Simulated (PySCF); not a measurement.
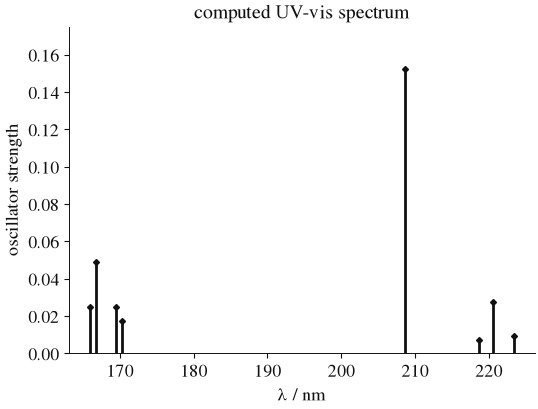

Vertical TDDFT excitations, ωB97X-D/def2-SVPD with PySCF, at a GFN2-xTB geometry (no frequency check), gas phase. Only the first 8 singlet excitations are included.

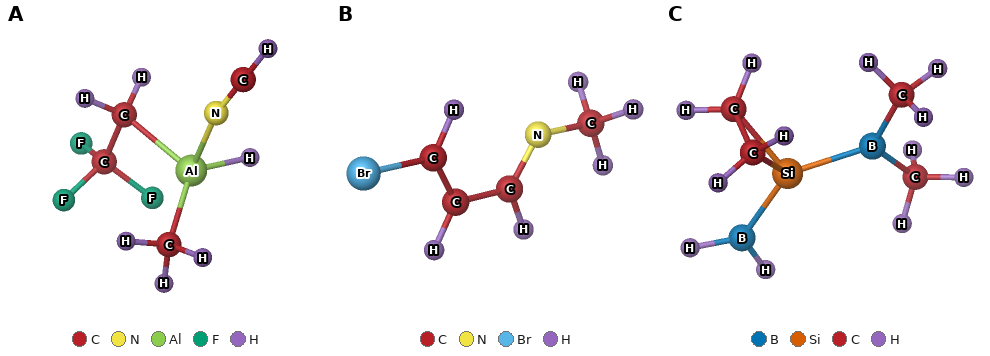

Whose absorption spectrum is this? The candidates are drawn in the second picture.

Structure A, C₄H₇AlF₃N, SMILES C#[N+][Al@@H-]([CH3])[CH2]C(F)(F)F, singlet. Its lowest singlet lies at 5.55 eV (f = 0.009) and the brightest of those computed is S4 at 5.94 eV (209 nm), f = 0.152, mainly HOMO → LUMO+1 (76 %).

Note: the tight-binding geometry is rougher than a DFT one and adds to the error; one conformer of a flexible molecule; core orbitals are frozen in the response.

Timing: 3 timed runs behind this (TDDFT wB97X-D/def2-SVPD; inputs of 12 to 19 atoms) took 42 s to 2.4 min of wall time each, on one thread of various Intel Xeon processors. The hosts were shared, so the times are rough.
